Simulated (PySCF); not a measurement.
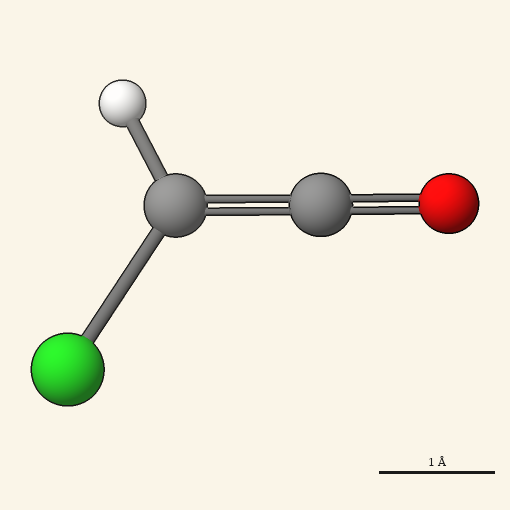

A ball-and-stick model of a molecule. Colours: oxygen red, carbon grey, chlorine green, hydrogen white.

The geometry was computed by an optimisation with PBE0-D3(BJ)/def2-TZVP. No frequency run is at hand to confirm it as a minimum.

Which formula does it have?

Answer. C₂HClO, 5 atoms: 2 carbon, 1 hydrogen, 1 chlorine and 1 oxygen.

What is the point group of this geometry?

Answer. Cs.

More results for the same structure follow; atom numbers are the same in all pictures, views and colours differ.

**Dipole moment**

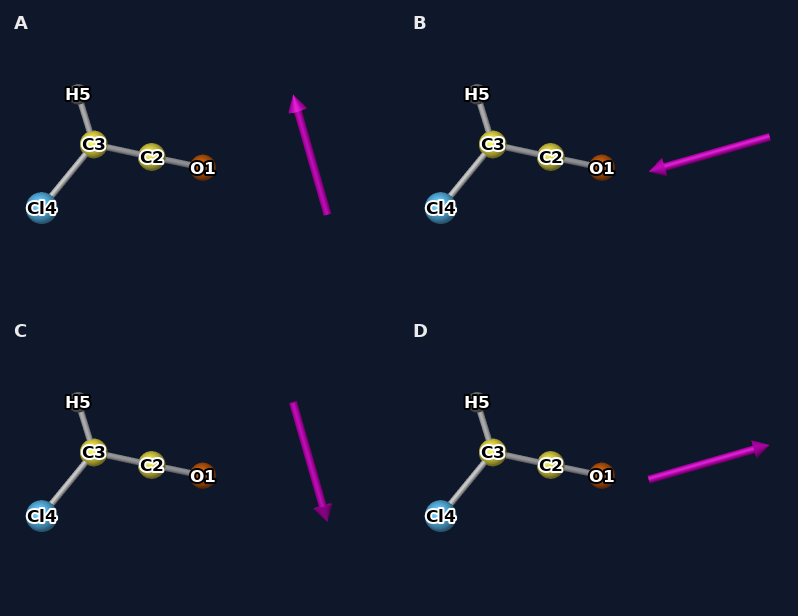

The same molecule four times, each with an arrow. No frequency run is at hand to confirm it as a minimum. Method: KT3/pcSseg-2, gas phase (PySCF 2.14.0).

Which arrow points along the dipole moment, from the negative to the positive end?

Answer. A. The dipole moment is 1.16 D; it points from the side of O1 to the side of H5 (the outermost atoms at the two ends).

**Charges**

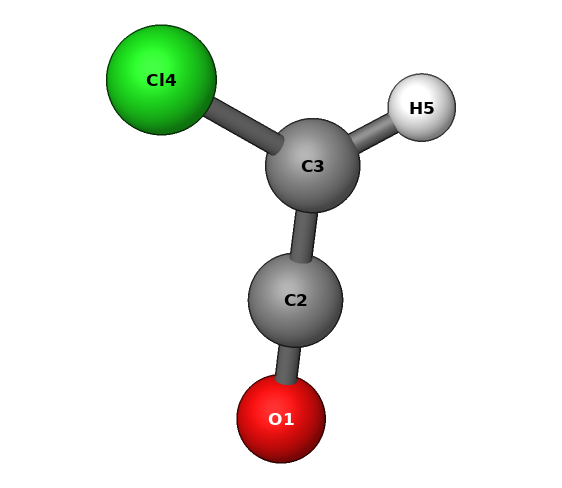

The questions are on Hirshfeld charges. No frequency run is at hand to confirm it as a minimum. Properties computed with PBE0/pcSseg-2, gas phase (PySCF 2.14.0).

Give the Hirshfeld charges atom by atom.

| atom | value (e) |
| --- | --- |
| O1 | −0.13 |
| C2 | 0.20 |
| C3 | −0.12 |
| Cl4 | −0.02 |
| H5 | 0.07 |

**Bond orders**

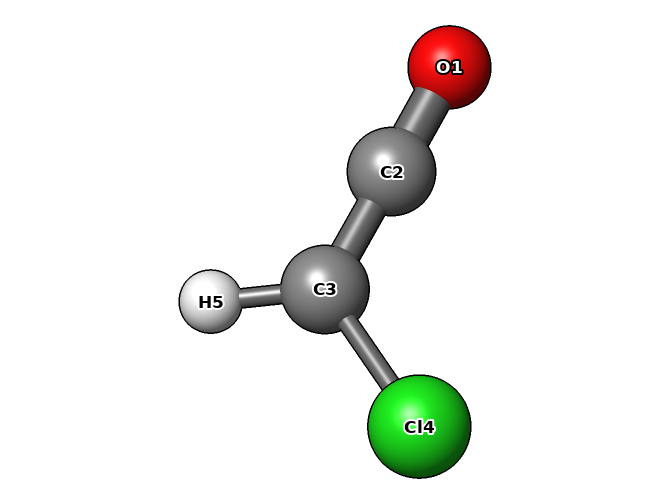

The thickness of each stick grows with its Mayer bond order. No frequency run is at hand to confirm it as a minimum. Level of theory: PBE0/pcSseg-2 (PySCF 2.14.0).

List the Mayer bond orders of O1–C2, C2–C3, C3–Cl4, C3–H5.

| bond | Mayer order | length (Å) |
| --- | --- | --- |
| O1–C2 | 2.20 | 1.156 |
| C2–C3 | 1.69 | 1.312 |
| C3–Cl4 | 0.96 | 1.720 |
| C3–H5 | 0.96 | 1.079 |

Wall time of the runs with 5 atoms in the input: PBE0/pcSseg-2 NMR shielding, 10 s; KT3/pcSseg-2 NMR shielding, 10 s; PBE0-D3(BJ)/def2-TZVP geometry optimisation, 28 s. They ran on one thread of Arm Neoverse V1. Each time covers all that its run computed. The hosts were shared with other jobs.
